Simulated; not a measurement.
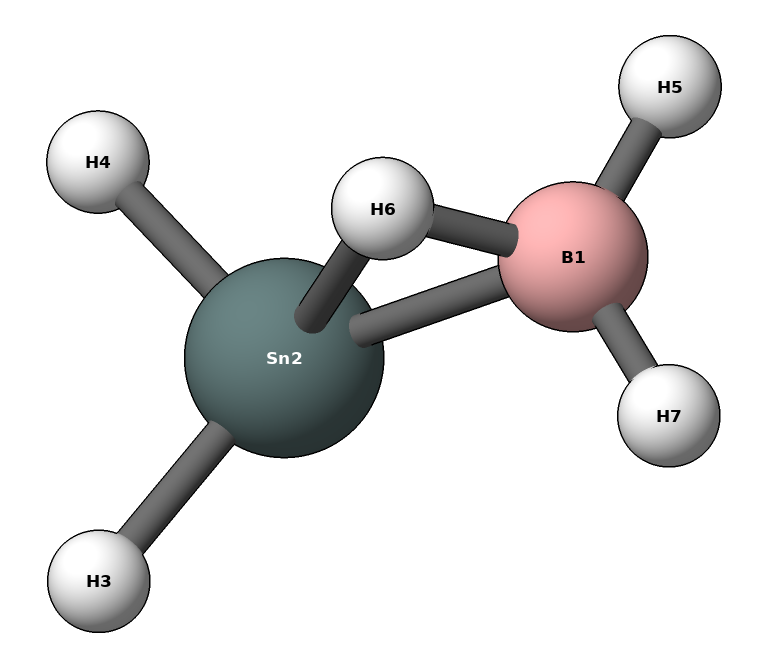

The questions are on Mulliken charges. The computed structure is the end point of a PBE0-D4/def2-TZVP optimisation. No frequency run is at hand to confirm it as a minimum. Method: RKS PBE0-D4/def2-TZVP, core potentials on Sn.

Give the Mulliken charges atom by atom.

```tsv
atom	value (e)
B1	−0.36
Sn2	0.37
H3	−0.05
H4	−0.05
H5	0.02
H6	0.04
H7	0.02
```

Mulliken values depend strongly on the basis set and can even reverse the polarity of a bond.

Time and hardware: the PBE0-D4/def2-TZVP run behind this (7 atoms in its input) took 9.5 s of wall time on 2 threads of Arm Neoverse V1. The host was shared with other jobs. The program was a development build.
